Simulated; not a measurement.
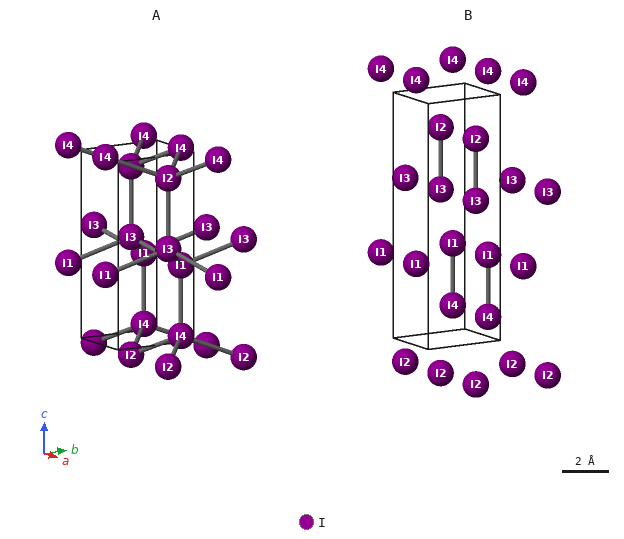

Two geometries of crystalline I (built on the lonsdaleite_194 type) (coarse preliminary run), drawn at one scale. One is the start of a relaxation, the other its converged end. A ball-and-stick model of the cell of the calculation, repeated 2 × 1 × 1 with one cell outlined, seen slightly off an axis.

Level of theory: DFT PBE, scalar-relativistic, plane waves, PAW. Settings: plane-wave cutoff 420 eV; k-point mesh 6 × 6 × 2; occupations gaussian; smearing width 0.1 eV; no spin polarisation; cell and atoms relaxed; force threshold 0.04 eV/Å; at most 70 steps.

> Which one is relaxed?

Structure B is the relaxed one. Case: lonsdaleite type (P6_3/mmc, No. 194). The largest moves relative to the cell, 0.67 Å, are those of I1, I2, I3 and I4. I1 goes along −c. The volume changes by +17.9 %, with a = b 5.034 → 4.786 Å (−4.9 %), c 8.307 → 10.840 Å (+30.5 %). Some distances before and after: I1–I3 3.087 → 3.853 Å, I1–I4 3.115 → 2.735 Å. The space group stays P6_3/mmc (No. 194). Over 12 accepted moves (15 points after the start) the energy falls by 2.478 eV per cell of the calculation. Largest force component: 0.14 eV/Å at the start, 0.0083 eV/Å at the end. The pressure goes from 5.79 to 0.00 GPa. The line search rejected the trial step at point 5 of the run. The SCF was repeated twice at an unchanged geometry on a basis and grid sized afresh for the cell, which shifted the energy by 91.5 meV per cell of the calculation at most.

The PBE cell relaxation behind this (4 atoms in its input) took 51 s of wall time on one thread (processor not recorded). The program was a development build.
